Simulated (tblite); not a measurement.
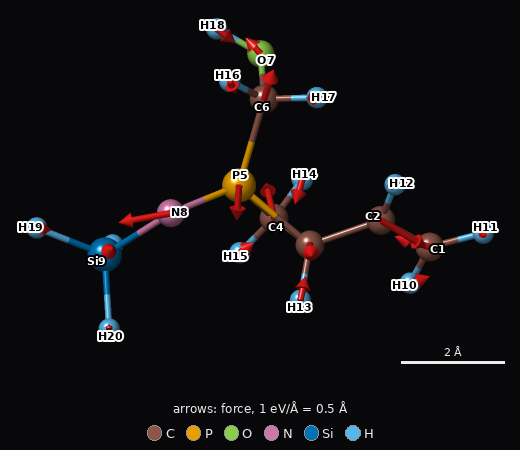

Starting geometry of C5H12NOPSi with the computed forces as red arrows. Style: ball-and-stick. Shown at a tilt.

Theory: GFN2-xTB geometry optimisation, gas phase (tblite 0.8.0). 

### Is this structure relaxed? If not, where do the atoms go?

It isn't relaxed: the largest force vector, on a C atom, is 2.37 eV/Å. The final displacements have little in common with the starting forces (cosine between the two patterns 0.13). After 188 geometry steps the energy has fallen by 20.4 kcal/mol. The largest move after the best rigid fit is that of an H atom, 2.11 Å. By element the largest moves are H 2.11 Å, C 0.88 Å, N 0.86 Å, O 0.80 Å, P 0.44 Å, Si 0.27 Å. Among the contacts that change: C–C 1.515 → 1.565 Å, C–H 1.120 → 1.081 Å, H–Si 1.496 → 1.459 Å, N–Si 1.762 → 1.727 Å. Bond angles that change, for instance: C–P–N 119.4° → 130.8°, C–C–C 116.2° → 126.7°, C–C–H 124.2° → 114.1°. Among other motions, torsion angles change about C–C by about 85°, C–P by about 80°, C–O by about 60°.
